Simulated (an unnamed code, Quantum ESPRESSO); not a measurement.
# Al(110), 7 layers: vacuum level and surface dipole, part 2 of 4

Aim: the work function of each face of Al(110), 7 layers, and how it moves with functional, pseudopotentials and boundary condition.

Quantum ESPRESSO 7.5; plane-wave DFT, PBE, GBRV ultrasoft pseudopotentials; geometry and cross-check by the unnamed code with PAW datasets.

So far. Step 2 (Geometry from the unnamed code): The relaxation lowers the energy by 5 meV an atom. Held were the atoms numbered 3, 4 and 5; the forces quoted are those on the free ones.

### 3. SCF with pw.x

The work function is the vacuum level less the Fermi level, so the run needs a vacuum wide enough for a flat potential.

Level of this step: plane-wave DFT, PBE, GBRV ultrasoft pseudopotentials (Quantum ESPRESSO 7.5).

File scf.in:

```
&control
  prefix = 'scf'
  outdir = './out'
  pseudo_dir = './pseudo'
  calculation = 'scf'
  tprnfor = .true.
/
&system
  ibrav = 0
  nat = 7
  ntyp = 1
  ecutwfc = 40
  ecutrho = 200
  occupations = 'smearing'
  smearing = 'mv'
  degauss = 0.02
/
&electrons
  conv_thr = 1e-07
  mixing_beta = 0.4
  electron_maxstep = 120
  mixing_mode = 'local-TF'
/
ATOMIC_SPECIES
  Al  26.9815  al_pbe_v1.uspp.F.UPF
CELL_PARAMETERS angstrom
  4.05000000000000 0.00000000000000 0.00000000000000
  0.00000000000000 2.86378246380000 0.00000000000000
  0.00000000000000 0.00000000000000 24.59134739140000
ATOMIC_POSITIONS crystal
  Al  0.000000000000 0.000000000000 0.328061085349
  Al  0.500000000000 0.500000000000 0.380864324939
  Al  0.000000000000 0.000000000000 0.441772558900
  Al  0.500000000000 0.500000000000 0.500000000000
  Al  0.000000000000 0.000000000000 0.558227441100
  Al  0.500000000000 0.500000000000 0.619135674332
  Al  0.000000000000 0.000000000000 0.671938913403
K_POINTS automatic
  8 8 1 0 0 0
```

Started as:

```bash
OMP_NUM_THREADS=1 mpirun -n 2 pw.x -nk 2 -in scf.in > scf.out
```

The program printed:

```text
Program PWSCF v.7.5 starts
[citation notice left out]

     Parallel version (MPI & OpenMP), running on       2 processor cores
     Number of MPI processes:                 2
     Threads/MPI process:                     1

     MPI processes distributed on     1 nodes
[...]
Current dimensions of program PWSCF are:
     Max number of different atomic species (ntypx) = 10
     Max number of k-points (npk) =  40000
     Max angular momentum in pseudopotentials (lmaxx) =  4
     Message from routine setup:
     using ibrav=0 with symmetry is DISCOURAGED, use correct ibrav instead

     K-points division:     npool     =       2
     Subspace diagonalization in iterative solution of the eigenvalue problem:
     a serial algorithm will be used

     G-vector sticks info
     --------------------
     sticks:   dense  smooth     PW     G-vecs:    dense   smooth      PW
     Sum         655     523    165                91823    65793   11309

     Using Slab Decomposition

     bravais-lattice index     =            0
     lattice parameter (alat)  =       7.6534  a.u.
     unit-cell volume          =    1924.7484 (a.u.)^3
     number of atoms/cell      =            7
     number of atomic types    =            1
     number of electrons       =        21.00
     number of Kohn-Sham states=           15
     kinetic-energy cutoff     =      40.0000  Ry
     charge density cutoff     =     200.0000  Ry
     scf convergence threshold =      1.0E-07
     mixing beta               =       0.4000
     number of iterations used =            8  local-TF  mixing
     Exchange-correlation= SLA  PW   PBE  PBE
                           (   1   4   3   4   0   0   0)

     celldm(1)=   7.653391  celldm(2)=   0.000000  celldm(3)=   0.000000
     celldm(4)=   0.000000  celldm(5)=   0.000000  celldm(6)=   0.000000

     crystal axes: (cart. coord. in units of alat)
               a(1) = (   1.000000   0.000000   0.000000 )
               a(2) = (   0.000000   0.707107   0.000000 )
               a(3) = (   0.000000   0.000000   6.071938 )

     reciprocal axes: (cart. coord. in units 2 pi/alat)
               b(1) = (  1.000000  0.000000  0.000000 )
               b(2) = (  0.000000  1.414214  0.000000 )
               b(3) = (  0.000000  0.000000  0.164692 )

     PseudoPot. # 1 for Al read from file:
     ./pseudo/al_pbe_v1.uspp.F.UPF
     Pseudo is Ultrasoft + core correction, Zval =  3.0
     Generated by new atomic code, or converted to UPF format
     Using radial grid of  893 points,  3 beta functions with:
                l(1) =   0
                l(2) =   1
                l(3) =   2
     Q(r) pseudized with  8 coefficients,  rinner =    0.900   0.900   0.900
                                                       0.900   0.900

     atomic species   valence    mass     pseudopotential
     Al                3.00    26.98150     Al( 1.00)

      8 Sym. Ops., with inversion, found

   Cartesian axes

     site n.     atom                  positions (alat units)
         1        Al     tau(   1) = (   0.0000000   0.0000000   1.9919664  )
         2        Al     tau(   2) = (   0.5000000   0.3535534   2.3125844  )
         3        Al     tau(   3) = (   0.0000000   0.0000000   2.6824154  )
         4        Al     tau(   4) = (   0.5000000   0.3535534   3.0359688  )
         5        Al     tau(   5) = (   0.0000000   0.0000000   3.3895222  )
         6        Al     tau(   6) = (   0.5000000   0.3535534   3.7593532  )
         7        Al     tau(   7) = (   0.0000000   0.0000000   4.0799712  )

     number of k points=    25  Marzari-Vanderbilt smearing, width (Ry)=  0.0200
                       cart. coord. in units 2pi/alat
        k(    1) = (   0.0000000   0.0000000   0.0000000), wk =   0.0312500
        k(    2) = (   0.0000000   0.1767767   0.0000000), wk =   0.0625000
        k(    3) = (   0.0000000   0.3535534   0.0000000), wk =   0.0625000
        k(    4) = (   0.0000000   0.5303301   0.0000000), wk =   0.0625000
        k(    5) = (   0.0000000  -0.7071068   0.0000000), wk =   0.0312500
        k(    6) = (   0.1250000   0.0000000   0.0000000), wk =   0.0625000
        k(    7) = (   0.1250000   0.1767767   0.0000000), wk =   0.1250000
        k(    8) = (   0.1250000   0.3535534   0.0000000), wk =   0.1250000
        k(    9) = (   0.1250000   0.5303301   0.0000000), wk =   0.1250000
        k(   10) = (   0.1250000  -0.7071068   0.0000000), wk =   0.0625000
[...]
k(   25) = (  -0.5000000  -0.7071068   0.0000000), wk =   0.0312500

     Dense  grid:    91823 G-vectors     FFT dimensions: (  36,  25, 216)

     Smooth grid:    65793 G-vectors     FFT dimensions: (  32,  24, 192)

     Initial potential from superposition of free atoms

     starting charge      20.9827, renormalised to      21.0000

     negative rho (up, down):  2.244E-04 0.000E+00
     Starting wfcs are   28 randomized atomic wfcs

     Self-consistent Calculation

     iteration #  1     ecut=    40.00 Ry     beta= 0.40
     Davidson diagonalization with overlap
     ethr =  1.00E-02,  avg # of iterations =  2.9

     negative rho (up, down):  4.274E-06 0.000E+00

     total energy              =     -46.88571635 Ry
     estimated scf accuracy    <       0.55677048 Ry

     iteration #  2     ecut=    40.00 Ry     beta= 0.40
[...]
negative rho (up, down):  1.825E-03 0.000E+00

[...]
total energy              =     -46.81316787 Ry
     estimated scf accuracy    <       0.35162979 Ry

     iteration #  3     ecut=    40.00 Ry     beta= 0.40
[...]
total energy              =     -46.84957289 Ry
     estimated scf accuracy    <       0.03209084 Ry

     iteration #  4     ecut=    40.00 Ry     beta= 0.40
[...]
negative rho (up, down):  9.976E-05 0.000E+00

[...]
total energy              =     -46.85430895 Ry
     estimated scf accuracy    <       0.03410387 Ry

     iteration #  5     ecut=    40.00 Ry     beta= 0.40
[...]
negative rho (up, down):  2.233E-04 0.000E+00

[...]
total energy              =     -46.85145958 Ry
     estimated scf accuracy    <       0.03043798 Ry

     iteration #  6     ecut=    40.00 Ry     beta= 0.40
[...]
total energy              =     -46.85010576 Ry
     estimated scf accuracy    <       0.01254821 Ry

     iteration #  7     ecut=    40.00 Ry     beta= 0.40
[...]
negative rho (up, down):  3.976E-03 0.000E+00

[...]
total energy              =     -46.85090648 Ry
     estimated scf accuracy    <       0.00189746 Ry

     iteration #  8     ecut=    40.00 Ry     beta= 0.40
[...]
c_bands:  2 eigenvalues not converged
[...]
negative rho (up, down):  6.040E-03 0.000E+00

[...]
total energy              =     -46.85043792 Ry
     estimated scf accuracy    <       0.00220912 Ry

     iteration #  9     ecut=    40.00 Ry     beta= 0.40
[...]
negative rho (up, down):  5.826E-03 0.000E+00

[...]
total energy              =     -46.85076794 Ry
     estimated scf accuracy    <       0.00089023 Ry

     iteration # 10     ecut=    40.00 Ry     beta= 0.40
[...]
negative rho (up, down):  4.948E-04 0.000E+00

[...]
total energy              =     -46.85077694 Ry
     estimated scf accuracy    <       0.00021853 Ry

     iteration # 11     ecut=    40.00 Ry     beta= 0.40
[...]
negative rho (up, down):  4.875E-04 0.000E+00

[...]
total energy              =     -46.85080270 Ry
     estimated scf accuracy    <       0.00000982 Ry

     iteration # 12     ecut=    40.00 Ry     beta= 0.40
[...]
negative rho (up, down):  2.663E-04 0.000E+00

[...]
total energy              =     -46.85080186 Ry
     estimated scf accuracy    <       0.00001569 Ry

     iteration # 13     ecut=    40.00 Ry     beta= 0.40
[...]
negative rho (up, down):  2.738E-04 0.000E+00

[...]
total energy              =     -46.85080401 Ry
     estimated scf accuracy    <       0.00000046 Ry

     iteration # 14     ecut=    40.00 Ry     beta= 0.40
[...]
negative rho (up, down):  2.736E-04 0.000E+00

[...]
total energy              =     -46.85080422 Ry
     estimated scf accuracy    <       0.00000027 Ry

     iteration # 15     ecut=    40.00 Ry     beta= 0.40
[...]
negative rho (up, down):  2.768E-04 0.000E+00

[...]
End of self-consistent calculation

          k = 0.0000 0.0000 0.0000 (  8333 PWs)   bands (ev):

    -9.8916  -9.0283  -7.5402  -5.4477  -3.2271  -1.7245  -1.0018  -0.9383
    -0.3346   0.4389   0.5586   1.1235   2.2721   2.5112   3.4014

          k = 0.0000 0.1768 0.0000 (  8277 PWs)   bands (ev):

    -9.6100  -8.7480  -7.2620  -5.1725  -2.9577  -1.4629  -0.7466  -0.6773
    -0.0692   0.6988   0.8198   1.3497   2.4940   2.7710   3.3996

          k = 0.0000 0.3536 0.0000 (  8229 PWs)   bands (ev):

    -8.7681  -7.9104  -6.4316  -4.3524  -2.1631  -0.6785  -0.1741  -0.1540
     0.1049   0.8478   0.9630   1.4777   1.7522   2.0697   2.3294

          k = 0.0000 0.5303 0.0000 (  8185 PWs)   bands (ev):

    -7.3749  -6.5260  -5.0638  -3.0275  -3.0060  -2.1707  -1.1904  -0.2594
     0.6273   1.1987   1.4064   1.7081   2.1229   2.7722   2.9836

          k = 0.0000-0.7071 0.0000 (  8166 PWs)   bands (ev):

    -5.4919  -5.4004  -4.7185  -4.5020  -3.3774  -2.9464  -1.4952  -0.6192
     0.9159   1.4371   2.4028   2.5021   2.9871   3.1232   3.3334

          k = 0.1250 0.0000 0.0000 (  8277 PWs)   bands (ev):

    -9.7510  -8.8889  -7.4032  -5.3171  -3.2441  -3.0312  -2.3397  -0.9058
    -0.8992   1.2603   1.3498   1.3700   2.1897   3.5156   3.5814

[...]
the Fermi energy is     0.8982 ev

!    total energy              =     -46.85080424 Ry
     estimated scf accuracy    <       0.00000001 Ry
     smearing contrib. (-TS)   =       0.00048846 Ry
     internal energy E=F+TS    =     -46.85129270 Ry

     The total energy is F=E-TS. E is the sum of the following terms:
     one-electron contribution =    -340.23720906 Ry
     hartree contribution      =     175.17338807 Ry
     xc contribution           =     -29.73903292 Ry
     ewald contribution        =     147.95156120 Ry

     convergence has been achieved in  15 iterations

     negative rho (up, down):  2.768E-04 0.000E+00

     Forces acting on atoms (cartesian axes, Ry/au):

     atom    1 type  1   force =     0.00000000    0.00000000    0.00020668
     atom    2 type  1   force =     0.00000000    0.00000000   -0.00034435
     atom    3 type  1   force =     0.00000000    0.00000000    0.00380481
     atom    4 type  1   force =     0.00000000    0.00000000    0.00000000
     atom    5 type  1   force =     0.00000000    0.00000000   -0.00380481
     atom    6 type  1   force =     0.00000000    0.00000000    0.00034435
     atom    7 type  1   force =     0.00000000    0.00000000   -0.00020668

     Total force =     0.005411     Total SCF correction =     0.000122

[...]
=------------------------------------------------------------------------------=
   JOB DONE.
=------------------------------------------------------------------------------=
```

This step gave:

- free energy: -637.4377 eV
- Fermi energy: 0.8982 eV

The run needed 15 iterations to bring the estimated error under 1e-07 Ry; the largest force on any atom, held or free, is 0.10 eV/Å.

### 4. Potential by pp.x

The vacuum level is read from the electrostatic potential (plot_num = 11), averaged over planes.

File pot.in:

```
&inputpp
  prefix = 'scf'
  outdir = './out'
  filplot = 'pot.dat'
  plot_num = 11
/
```

Started as:

```bash
OMP_NUM_THREADS=1 mpirun -n 2 pp.x -in pot.in > pot.out
```

The program printed:

```text
[banner, memory and clock lines left out]
Program POST-PROC v.7.5 starts

          URL

     ./out/scf.save/

     IMPORTANT: XC functional enforced from input :
     Exchange-correlation= PBE
                           (   1   4   3   4   0   0   0)
     Any further DFT definition will be discarded
     Please, verify this is what you really want

     negative rho (up, down):  2.768E-04 0.000E+00

     Calling punch_plot, plot_num =  11
     Writing data to file  pot.dat
     Message from routine chdens:
     namelist plot not found or invalid, exiting
```

Read from the output:

- work function of the upper face: 3.980 eV
- slope of the potential above: 2.01e-4 eV/Å
- upper vacuum line continued to the top atoms, over the Fermi level: 3.979 eV
- work function of the lower face: 3.980 eV
- slope of the potential below: -1.39e-4 eV/Å
- lower vacuum line continued to the bottom atoms, over the Fermi level: 3.979 eV

The potential energy, planar mean oscillates, so the rows of the table below give means over windows of 1.37 Å about each position, cut where the curve ends. Its maxima inside the range that stand out by 2 % of the span (Å: eV): 8.8: -6.58, 10.1: -4.57, 11.6: -5.15, 13.0: -5.15, 14.5: -4.57, 15.8: -6.58. Its minima: 8.2: -8.22, 9.3: -8.53, 10.8: -8.25, 12.3: -8.32, 13.8: -8.25, 15.3: -8.53, 16.4: -8.22.

Electrostatic potential energy of an electron; zero at the Fermi level. Potential energy, planar mean against z; means over each step:

| z (Å) | potential energy, planar mean (eV) |
| --- | --- |
| 0.69 | 3.98 |
| 2.06 | 3.98 |
| 3.43 | 3.98 |
| 4.79 | 3.96 |
| 6.17 | 3.51 |
| 7.54 | -3.17 |
| 8.91 | -7.55 |
| 10.28 | -6.32 |
| 11.65 | -6.68 |
| 13.02 | -6.68 |
| 14.39 | -6.30 |
| 15.76 | -7.57 |
| 17.12 | -2.64 |
| 18.50 | 3.58 |
| 19.86 | 3.97 |
| 21.23 | 3.98 |
| 22.61 | 3.98 |
| 23.98 | 3.98 |

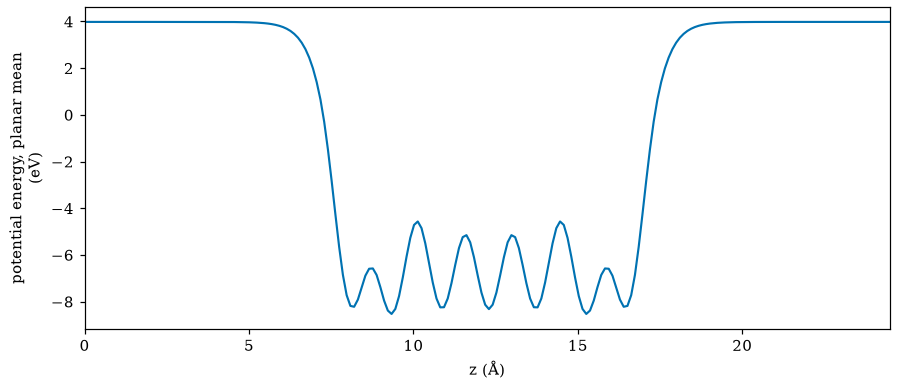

Potential energy, planar mean, plotted against z.

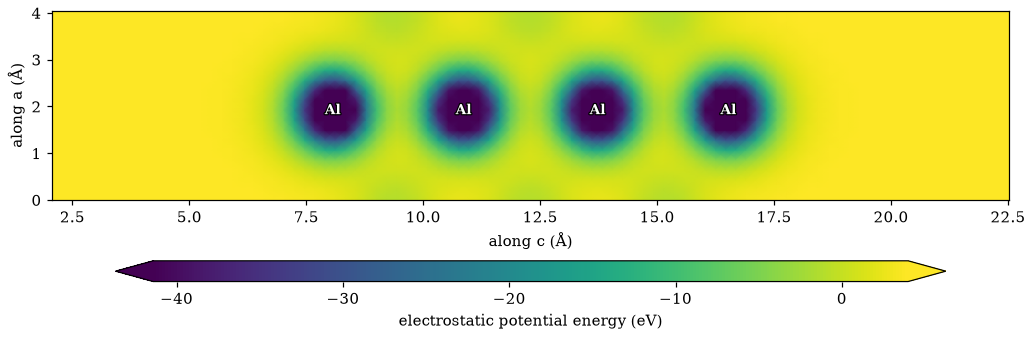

Electrostatic potential energy in the ca plane at fractional y = 0.000, with atoms of Al within 0.2 Å of it. With pseudopotentials it is smooth inside the atoms' cores, unlike the true potential. The map starts off the cell's origin, so that atoms lie inside it. The far vacuum is left out of the map.

The vacuum is flat to 0.2 meV/Å, so its level is well defined. Inside the slab the curve depends on the local part of the pseudopotentials; only the vacuum level has a meaning of its own.

### 5. Macroscopic average

average.x takes the planar mean and smooths it over a window of one repeat.

File avg.in:

```
1
pot.dat
1.0
687
3
2.7058822685
```

Started as:

```bash
OMP_NUM_THREADS=1 average.x < avg.in > avg.out
```

The program printed:

```text
[banner, memory and clock lines left out]
Program AVERAGE v.7.5 starts

          URL

     Reading header from file  pot.dat
     Reading data from file  pot.dat
     Output written to file avg.dat

[...]
```

Read from the output:

- average.x's running mean inside the slab, on the run's own zero: -5.762 eV
- mean potential by an exact Fourier window inside the slab, on the run's own zero: -5.765 eV

The potential energy (planar mean) oscillates, so the rows of the table below give means over windows of 1.43 Å about each position, cut where the curve ends. Its maxima inside the range that stand out by 2 % of the span (Å: eV): 8.7: -6.55, 10.1: -4.57, 11.6: -5.14, 13.0: -5.14, 14.5: -4.57, 15.9: -6.55. Its minima: 8.1: -8.24, 9.3: -8.53, 10.9: -8.29, 12.3: -8.32, 13.7: -8.29, 15.2: -8.53, 16.4: -8.25.

Electrostatic potential energy of an electron; zero at the Fermi level; window 1.4319 Å. Table of potential energy by z; means over each step:

| z (Å) | planar mean (eV) | running mean (eV) |
| --- | --- | --- |
| 0.71 | 3.98 | 3.98 |
| 2.15 | 3.98 | 3.98 |
| 3.58 | 3.98 | 3.98 |
| 5.01 | 3.95 | 3.94 |
| 6.44 | 3.06 | 2.63 |
| 7.87 | -5.28 | -4.76 |
| 9.30 | -7.14 | -7.09 |
| 10.73 | -6.57 | -6.56 |
| 12.16 | -6.75 | -6.74 |
| 13.59 | -6.68 | -6.63 |
| 15.02 | -6.76 | -6.85 |
| 16.45 | -6.51 | -6.00 |
| 17.88 | 2.22 | 1.64 |
| 19.31 | 3.92 | 3.89 |
| 20.74 | 3.98 | 3.98 |
| 22.17 | 3.98 | 3.98 |
| 23.60 | 3.98 | 3.98 |

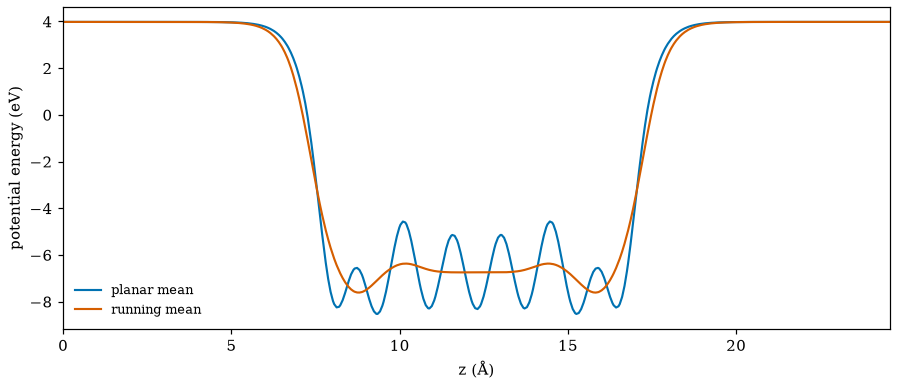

Potential energy, plotted against z.

Where the running mean is not flat inside, average.x's window, rounded to the grid, doesn't match the spacings there.

### 6. Density by pp.x

The density shows how far the electrons spill into the vacuum.

File rho.in:

```
&inputpp
  prefix = 'scf'
  outdir = './out'
  filplot = 'rho.dat'
  plot_num = 0
/
```

Started as:

```bash
OMP_NUM_THREADS=1 mpirun -n 2 pp.x -in rho.in > rho.out
```

The program printed:

```text
[banner, memory and clock lines left out]
Program POST-PROC v.7.5 starts

          URL

     ./out/scf.save/

     IMPORTANT: XC functional enforced from input :
     Exchange-correlation= PBE
                           (   1   4   3   4   0   0   0)
     Any further DFT definition will be discarded
     Please, verify this is what you really want

     negative rho (up, down):  2.768E-04 0.000E+00

     Calling punch_plot, plot_num =   0
     Writing data to file  rho.dat
     Message from routine chdens:
     namelist plot not found or invalid, exiting
```

Read from the output:

* electrons by integration: 21.00 e

The valence density, planar mean oscillates, so the rows of the table below give means over windows of 2.85 Å about each position, cut where the curve ends. Its maxima inside the range that stand out by 2 % of the span (Å: e/Å³): 8.8: 0.196, 9.3: 0.190, 10.0: 0.186, 10.9: 0.177, 11.6: 0.190, 12.3: 0.182, 13.0: 0.190, 13.7: 0.177, 14.6: 0.186, 15.3: 0.190, 15.8: 0.196. Its minima: 9.1: 0.184, 9.7: 0.174, 10.6: 0.165, 11.2: 0.171, 12.1: 0.174, 12.5: 0.174, 13.4: 0.171, 14.0: 0.165, 14.9: 0.174, 15.5: 0.184.

Mean over planes. Valence density, planar mean against z; means over each step:

| z (Å) | valence density, planar mean (e/Å³) |
| --- | --- |
| 1.43 | 3.5e-7 |
| 4.28 | 4.7e-4 |
| 7.13 | 0.0792 |
| 9.98 | 0.181 |
| 12.83 | 0.179 |
| 15.68 | 0.172 |
| 18.53 | 0.0243 |
| 21.38 | 3.3e-5 |
| 24.23 | 0 |

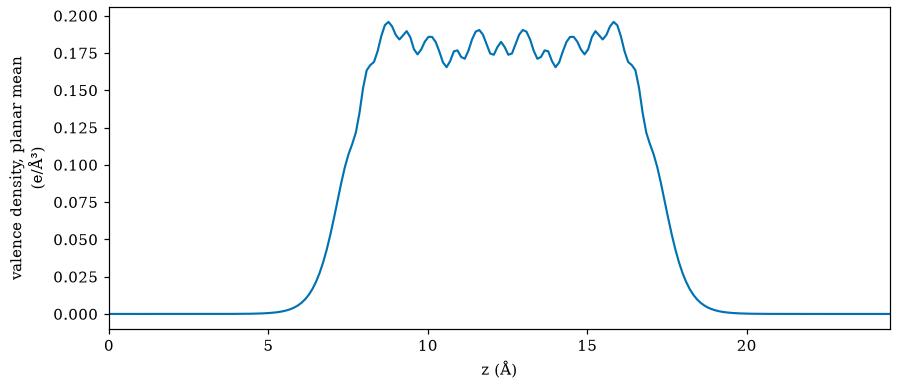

Valence density, planar mean against z.

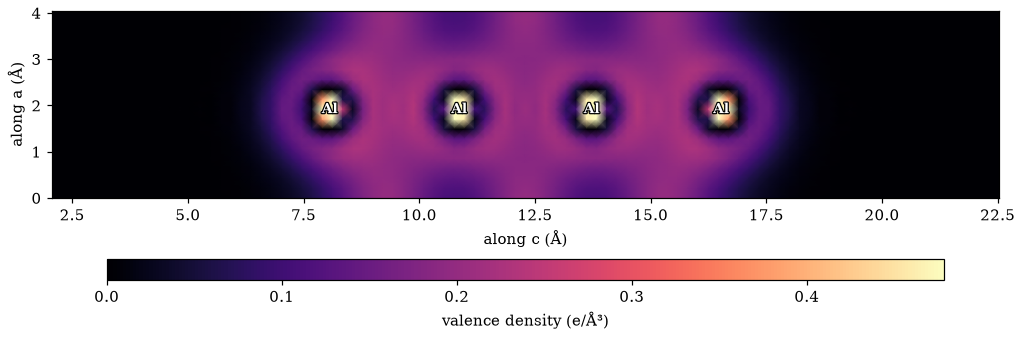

Valence density in the ca plane at fractional y = 0.000, with atoms of Al within 0.2 Å of it. It is the smooth field of the valence electrons, not physical close to the nuclei. The map starts off the cell's origin, so that atoms lie inside it. The far vacuum is left out of the map.

The density integrates to 21.000 electrons, as the 21 of the input ask.

[end of part 2 of 4]

[Logs are printed without paths, hosts, clocks, repeated set-up lines and the standing remarks that a program may print on its own settings, such as how far it seeks lower states.]

[Hosts, paths, dates, database ids (printed as entryN), source tags and the programs' standing remarks are cut or masked in the printed files.]

[Maps of the electrostatic potential energy from the unnamed code leave out the sawtooth potential of an applied field or a dipole correction, so their vacuum need not be flat; planar profiles and work functions include it.]
